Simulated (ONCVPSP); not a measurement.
**Tin: generating and testing an ONCV potential**

Task: generate the file, and judge it by its errors in other configurations, its logarithmic derivatives, its ghosts and its cutoff.

Method: ONCVPSP 4.0.1, revPBE, scalar-relativistic.

### Step 1. The atom and the settings

Typed settings, in words:

| Quantity | Value |
| --- | --- |
| element | tin (Sn, Z = 50) |
| type | optimised norm-conserving Vanderbilt (ONCV) |
| frozen core | [Ar] 3d10 4s2 |
| valence charge | 20 |
| reference configuration | 4p6 4d10 5s2 5p2 |
| partial waves | 5s: rc 2.20 bohr, ncon 4, nbas 8, qcut 2.7 1/bohr, 2 projectors, debl 1.4 Ha; 4p+5p: rc 1.15 bohr, ncon 4, nbas 8, qcut 14.8 1/bohr, 2 projectors; 4d: rc 1.45 bohr, ncon 3, nbas 7, qcut 10.4 1/bohr, 1 projector; f scattering state at 0.22 Ha: rc 2.15 bohr, ncon 4, nbas 8, qcut 5.6 1/bohr, 2 projectors, debl 2.5 Ha |
| local potential | polynomial inside 0.95 bohr (lpopt 5, dvloc0 1 Ha) |
| core correction | not asked for |

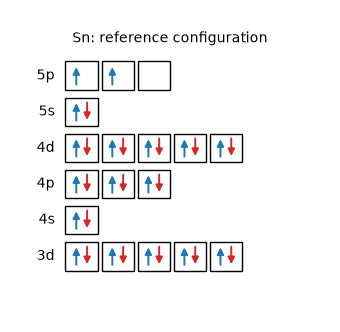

The outer shells as boxes. The arrows follow Hund's rule for the drawing; the calculation itself is spin-unpolarised.

An earlier all-electron run gives the scale for the radii.

All-electron outer shells of the reference configuration (revPBE, scalar-relativistic, ld1.x):

| shell | level (eV) | outermost node (bohr) | outermost maximum (bohr) |
| --- | --- | --- | --- |
| 3d | -473.37 | – | 0.25 |
| 4s | -133.94 | 0.40 | 0.74 |
| 4p | -89.70 | 0.41 | 0.79 |
| 4d | -25.82 | 0.39 | 0.88 |
| 5s | -10.48 | 0.98 | 2.01 |
| 5p | -3.64 | 1.09 | 2.55 |

### Step 2. The generation run

Input file Sn.dat:

```
# ATOM AND REFERENCE CONFIGURATION
# atsym  z   nc   nv     iexc    psfile
  Sn 50.00    7    4  -102130      upf
#
#   n    l    f
    1    0    2.00
    2    0    2.00
    2    1    6.00
    3    0    2.00
    3    1    6.00
    3    2   10.00
    4    0    2.00
    4    1    6.00
    4    2   10.00
    5    0    2.00
    5    1    2.00
#
# PSEUDOPOTENTIAL AND OPTIMIZATION
# lmax
    3
#
#   l,   rc,      ep,       ncon, nbas, qcut
    0    2.20    0.00    4    8    2.70
    1    1.15    0.00    4    8   14.80
    2    1.45    0.00    3    7   10.40
    3    2.15    0.22    4    8    5.60
#
# LOCAL POTENTIAL
# lloc, lpopt,  rc(5),   dvloc0
    4    5    0.95    1.00
#
# VANDERBILT-KLEINMAN-BYLANDER PROJECTORs
# l, nproj, debl
    0    2    1.40
    1    2    1.10
    2    1    0.80
    3    2    2.50
#
# MODEL CORE CHARGE
# icmod, fcfact, rcfact
    0    0.00    0.00
#
# LOG DERIVATIVE ANALYSIS
# epsh1, epsh2, depsh
   -5.00    5.00    0.04
#
# OUTPUT GRID
# rlmax, drl
    6.00    0.01
#
# TEST CONFIGURATIONS
# ncnf
    4
# nvcnf
#   n    l    f
    4
    4    1    6.00
    4    2   10.00
    5    0    2.00
    5    1    1.00
#
    4
    4    1    6.00
    4    2   10.00
    5    0    2.00
    5    1    0.00
#
    4
    4    1    6.00
    4    2   10.00
    5    0    1.00
    5    1    0.00
#
    4
    4    1    6.00
    4    2   10.00
    5    0    2.00
    5    1    1.50
#
```

The run is started by

```sh
$ oncvpsp.x < Sn.dat > Sn.out
```

The output, Sn.out (without the consistency checks and plot data):

```text
ONCVPSP  (Optimized Norm-Conservinng Vanderbilt PSeudopotential)
scalar-relativistic version 4.0.1

#   n    l    f        energy (Ha)
    1    0    2.00    -1.0662954E+03
    2    0    2.00    -1.6097255E+02
    2    1    6.00    -1.4448979E+02
    3    0    2.00    -3.1064851E+01
    3    1    6.00    -2.5679601E+01
    3    2   10.00    -1.7396066E+01
    4    0    2.00    -4.9220960E+00
    4    1    6.00    -3.2963444E+00
    4    2   10.00    -9.4887977E-01
    5    0    2.00    -3.8516000E-01
    5    1    2.00    -1.3377805E-01

Reference configufation results
  iterations    25
  all-electron total energy (Ha)   -6.17743731D+03

Begin loop to  construct optimized pseudo wave functions
and semi-local pseudopoentials for all angular momenta

   Wellstate for l =  0  n =  7
     eigenvalue =   1.0148
     asymptotic potential =   1.5148
     half-point radius =  5.6377

Calculating optimized projector #   1

 for l=   0

    Fraction of norm inside rc  0.461535
    Optimizing pswf for qcut=   2.69 a_B^-1,  ecut=   3.63 Ha
    Residual kinetic energy error=  8.09D-03 Ha

    Energy error per electron        Cutoff
         Ha          eV             Ha
         0.01000     0.27211        3.45
         0.00100     0.02721       19.20
         0.00010     0.00272       34.57
         0.00001     0.00027       40.38

Calculating optimized projector #   2

 for l=   0

    Fraction of norm inside rc  0.103834
    Optimizing pswf for qcut=   2.69 a_B^-1,  ecut=   3.63 Ha
    Residual kinetic energy error=  1.89D-02 Ha

    Energy error per electron        Cutoff
         Ha          eV             Ha
         0.01000     0.27211        4.09
         0.00100     0.02721       10.73
         0.00010     0.00272       28.55
         0.00001     0.00027       38.22

Calculating optimized projector #   1

 for l=   1

    Fraction of norm inside rc  0.814874
    Optimizing pswf for qcut=  14.78 a_B^-1,  ecut= 109.26 Ha
    Residual kinetic energy error=  4.05D-08 Ha

    Energy error per electron        Cutoff
         Ha          eV             Ha
         0.01000     0.27211       48.19
         0.00100     0.02721       62.99
         0.00010     0.00272       74.73
         0.00001     0.00027       85.07

Calculating optimized projector #   2

 for l=   1

    Fraction of norm inside rc  0.026439
    Optimizing pswf for qcut=  14.78 a_B^-1,  ecut= 109.26 Ha
    Residual kinetic energy error=  1.22D-09 Ha

    Energy error per electron        Cutoff
         Ha          eV             Ha
         0.01000     0.27211       16.22
         0.00100     0.02721       48.83
         0.00010     0.00272       64.30
         0.00001     0.00027       76.61

Calculating optimized projector #   1

 for l=   2

    Fraction of norm inside rc  0.808394
    Optimizing pswf for qcut=  10.41 a_B^-1,  ecut=  54.17 Ha
    Residual kinetic energy error=  5.10D-07 Ha

    Energy error per electron        Cutoff
         Ha          eV             Ha
         0.01000     0.27211       31.21
         0.00100     0.02721       38.35
         0.00010     0.00272       44.21
         0.00001     0.00027       48.74

   Wellstate for l =  3  n =  4
     eigenvalue =   0.2200
     asymptotic potential =   0.7200
     half-point radius = 11.4383

   Wellstate for l =  3  n =  6
     eigenvalue =   2.7200
     asymptotic potential =   3.2200
     half-point radius =  3.8744

Calculating optimized projector #   1

 for l=   3

    Fraction of norm inside rc  0.004155
    Optimizing pswf for qcut=   5.60 a_B^-1,  ecut=  15.65 Ha
    Residual kinetic energy error=  4.78D-06 Ha

    Energy error per electron        Cutoff
         Ha          eV             Ha
         0.01000     0.27211        0.97
         0.00100     0.02721        5.36
         0.00010     0.00272       10.71
         0.00001     0.00027       14.46

Calculating optimized projector #   2

 for l=   3

    Fraction of norm inside rc  0.241753
    Optimizing pswf for qcut=   5.60 a_B^-1,  ecut=  15.65 Ha
    Residual kinetic energy error=  9.51D-02 Ha

    Energy error per electron        Cutoff
         Ha          eV             Ha
         0.01000     0.27211       42.86
         0.00100     0.02721       71.64
         0.00010     0.00272       82.35
         0.00001     0.00027      114.58

Construct Vanderbilt / Kleinmman-Bylander projectors

B matrix Hermiticity error, ll=   0
   1   2   -7.6712E-05

  Orthonormal projector coefficients  1.1947E+01  1.3160E+00

B matrix Hermiticity error, ll=   1
   1   2    3.9211E-04

  Orthonormal projector coefficients  1.5683E+01  1.6090E+00

B matrix Hermiticity error, ll=   3
   1   2   -5.9048E-06

  Orthonormal projector coefficients -7.8027E+00 -3.7554E+00

Pseudoatom total energy -167.450470

Diagnostic tests using Vanderbilt-Kleinman-Bylander pseudopotentials
  1 or more projectors used as specified by nproj input data

   l    rcore       rmatch      e in        delta e   norm test  slope test

   0   2.2082403   2.2752873  -0.3851600  -0.0000016   1.0000359   1.0000476
   0   2.2082403   2.2752873   1.0148400   0.0000001   1.0002023   1.0002023

   1   1.1504465   1.1853766  -3.2963444  -0.0000187   1.0002374   1.0002696
   1   1.1504465   1.1853766  -0.1337781   0.0000119   1.0001499   1.0001211

   2   1.4527393   1.4968476  -0.9488798  -0.0000216   0.9999923   1.0000021

   3   2.1560281   2.2214898   0.2200000   0.0000073   1.0000162   1.0000162
   3   2.1560281   2.2214898   2.7200000   0.0000325   1.0002135   1.0002135

 Testing for bound ghosts
   n   l    E NL Schr. Eq   E Basis Diag.   E Cutoff

       0                       -8.354524     53.54  WARNING - GHOST(-)
   1   0       -0.385162       -0.384023     53.54

   2   1       -3.296363       -3.296317    229.21
   3   1       -0.133766        0.203244    229.21

   3   2       -0.948901       -0.948588     87.59

 Testing for highly-localized positive-energy ghosts
       l    <radius>/rc     E Basis Diag.   E Cutoff

       0        0.793649        4.035703     53.54  WARNING - GHOST(+)

Test configuration 0

   n   l     f        eae           eps        diff
   1   0  2.0000-1066.29539796
   2   0  2.0000 -160.97255251
   2   1  6.0000 -144.48979435
   3   0  2.0000  -31.06485137
   3   1  6.0000  -25.67960082
   3   2 10.0000  -17.39606649
   4   0  2.0000   -4.92209602
   4   1  6.0000   -3.29634440   -3.29636307   -1.87D-05
   4   2 10.0000   -0.94887977   -0.94890138   -2.16D-05
   5   0  2.0000   -0.38516000   -0.38516157   -1.57D-06
   5   1  2.0000   -0.13377805   -0.13376618    1.19D-05

    Total energies and differences
      AE_ref= -6.17743731D+03  AE_tst= -6.17743731D+03  dif=  0.00D+00
      PS_ref= -1.67450470D+02  PS_tst= -1.67450470D+02  dif= -2.27D-13
      PSP excitation error=  2.27D-13

Test configuration 1

   n   l     f        eae           eps        diff
   1   0  2.0000-1066.59093805
   2   0  2.0000 -161.26668600
   2   1  6.0000 -144.78409131
   3   0  2.0000  -31.35856049
   3   1  6.0000  -25.97332106
   3   2 10.0000  -17.68974964
   4   0  2.0000   -5.21521046
   4   1  6.0000   -3.58949151   -3.58979563   -3.04D-04
   4   2 10.0000   -1.24127898   -1.24137301   -9.40D-05
   5   0  2.0000   -0.65117935   -0.65109097    8.84D-05
   5   1  1.0000   -0.37374809   -0.37372968    1.84D-05

    Total energies and differences
      AE_ref= -6.17743731D+03  AE_tst= -6.17718717D+03  dif=  2.50D-01
      PS_ref= -1.67450470D+02  PS_tst= -1.67200286D+02  dif=  2.50D-01
      PSP excitation error= -4.60D-05

Test configuration 2

   n   l     f        eae           eps        diff
   1   0  2.0000-1066.94356788
   2   0  2.0000 -161.61620829
   2   1  6.0000 -145.13394517
   3   0  2.0000  -31.70721151
   3   1  6.0000  -26.32199197
   3   2 10.0000  -18.03834165
   4   0  2.0000   -5.56242284
   4   1  6.0000   -3.93663416   -3.93720670   -5.73D-04
   4   2 10.0000   -1.58630609   -1.58639950   -9.34D-05
   5   0  2.0000   -0.95372819   -0.95346075    2.67D-04

    Total energies and differences
      AE_ref= -6.17743731D+03  AE_tst= -6.17667835D+03  dif=  7.59D-01
      PS_ref= -1.67450470D+02  PS_tst= -1.66691395D+02  dif=  7.59D-01
      PSP excitation error= -1.17D-04

Test configuration 3

   n   l     f        eae           eps        diff
   1   0  2.0000-1067.39505342
   2   0  2.0000 -162.06158023
   2   1  6.0000 -145.57968116
   3   0  2.0000  -32.15211463
   3   1  6.0000  -26.76689008
   3   2 10.0000  -18.48302852
   4   0  2.0000   -6.00484961
   4   1  6.0000   -4.37839153   -4.37694872    1.44D-03
   4   2 10.0000   -2.02143827   -2.02073002    7.08D-04
   5   0  1.0000   -1.31396259   -1.31441820   -4.56D-04

    Total energies and differences
      AE_ref= -6.17743731D+03  AE_tst= -6.17554649D+03  dif=  1.89D+00
      PS_ref= -1.67450470D+02  PS_tst= -1.65559273D+02  dif=  1.89D+00
      PSP excitation error= -3.75D-04

Test configuration 4

   n   l     f        eae           eps        diff
   1   0  2.0000-1066.43488381
   2   0  2.0000 -161.11152658
   2   1  6.0000 -144.62883076
   3   0  2.0000  -31.20366482
   3   1  6.0000  -25.81841877
   3   2 10.0000  -17.53487063
   4   0  2.0000   -5.06070511
   4   1  6.0000   -3.43497689   -3.43513004   -1.53D-04
   4   2 10.0000   -1.08727788   -1.08733734   -5.95D-05
   5   0  2.0000   -0.51251423   -0.51247679    3.74D-05
   5   1  1.5000   -0.24842613   -0.24841424    1.19D-05

    Total energies and differences
      AE_ref= -6.17743731D+03  AE_tst= -6.17734228D+03  dif=  9.50D-02
      PS_ref= -1.67450470D+02  PS_tst= -1.67355428D+02  dif=  9.50D-02
      PSP excitation error= -1.60D-05
```

Run time: 4.5 s. Hardware: 1 thread, shared host.

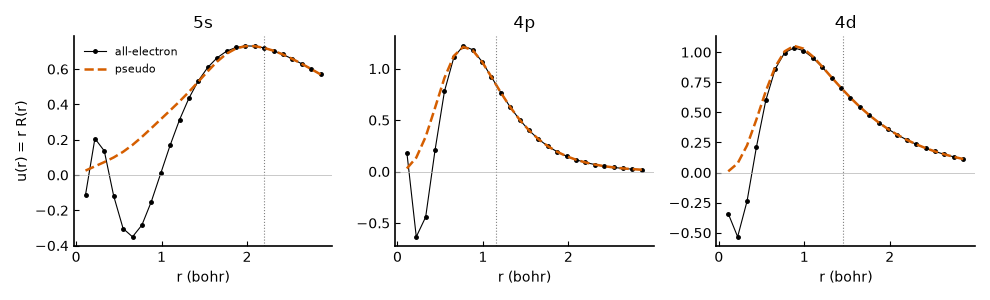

All-electron and pseudo partial waves (5s, 4p, 4d), with the matching radii dotted. The curves join 26 sampled radii, too few to resolve the innermost nodes.

### Step 3. The configuration tests of the same run

Excitation and ionisation energies from 4p6 4d10 5s2 5p2, with the error of the potential.

| valence configuration | charge | ΔE all-electron (eV) | error AE − PS (meV) |
| --- | --- | --- | --- |
| 4p6 4d10 5s2 5p1 | +1 | 6.807 | -1.3 |
| 4p6 4d10 5s2 5p0 | +2 | 20.652 | -3.2 |
| 4p6 4d10 5s1 5p0 | +3 | 51.452 | -10 |
| 4p6 4d10 5s2 5p1.5 | +0.5 | 2.586 | -0.4 |

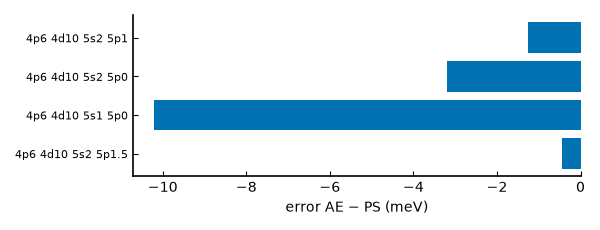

Error of the potential in each test configuration.

### Step 4. Scattering by logarithmic derivatives

Taken from the files of the generation run. The phase is arctan(r·R′/R) of the radial function R, unwrapped, with energies in Ha. A pole is an energy at which the radial function vanishes at the test radius. The pseudo phase is shifted by a multiple of π to meet the all-electron one at the reference energy. Levels narrower than the energy grid can be missing from the poles. The last column is the largest difference on the grid between −0.5 and +0.5 Ha.

| channel | radius (bohr) | reference (Ha) | poles AE | poles PS | window around the reference with phases within 0.05 rad (Ha) | largest difference near zero (rad) |
| --- | --- | --- | --- | --- | --- | --- |
| s | 2.23 | -0.39 | -4.91, 1.00 | 1.00, 4.07 | -4.9 to 2.7 | 0.000 |
| p | 1.16 | -0.13 | -1.10 | -1.10 | the whole range | 0.000 |
| d | 1.47 | -0.95 | 0.07 | 0.07 | the whole range | 0.000 |
| f | 2.18 | 0.22 | 1.74 | 1.73, 4.58 | below 4.4 | 0.000 |

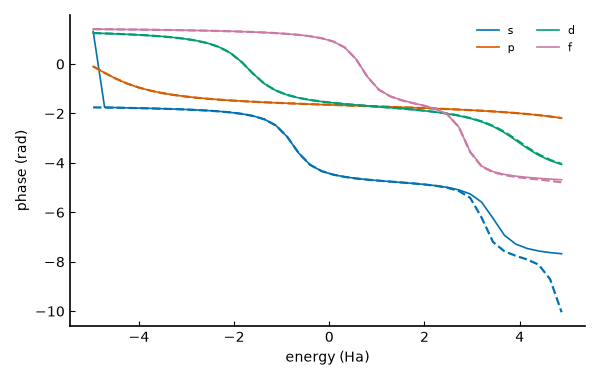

Phases by channel: all-electron solid, pseudo dashed.

### Step 5. Convergence and ghost test

From the same output: the cutoffs (Ha) at which the residual kinetic energy of the hardest occupied pseudo-wave falls to 1 and 0.1 mHa per electron are 63 Ha and 75 Ha.

The program's own ghost test: GHOST(-) flagged for s at -227.3 eV; GHOST(+) flagged for s at 109.8 eV.

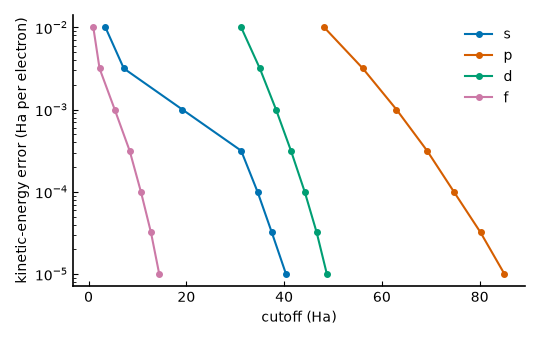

Convergence profile of the first projector's wave in each channel.

### Step 6. Summary of results

| quantity | value |
| --- | --- |
| cutoffs for 1 and 0.1 mHa per electron, occupied waves | 63 Ha and 75 Ha |
| bound ghosts | s at -227.34 eV |
| GHOST(+) flags | s at 110 eV |
| largest test error (AE − PS) | -10 meV, for 4p6 4d10 5s1 5p0 |
| largest phase difference near zero energy, channels read | 0.000 rad |

A bound ghost (s) makes it unfit for use: electrons can fall into a state that the atom doesn't have. By total energies transferability is good: the largest error is 10 meV on 51.5 eV, for 4p6 4d10 5s1 5p0. Atomic tests can pass in spite of a ghost, since they solve only for the levels asked. The potential is hard: the looser tolerance needs 63 Ha. At the looser tolerance the 4p wave is the slowest; 5p needs 49 Ha. Near zero energy the phases of the channels with partial waves agree within 0.001 rad. The program also flags highly localised states, GHOST(+) (s). All of this concerns the isolated atom, not yet a solid.
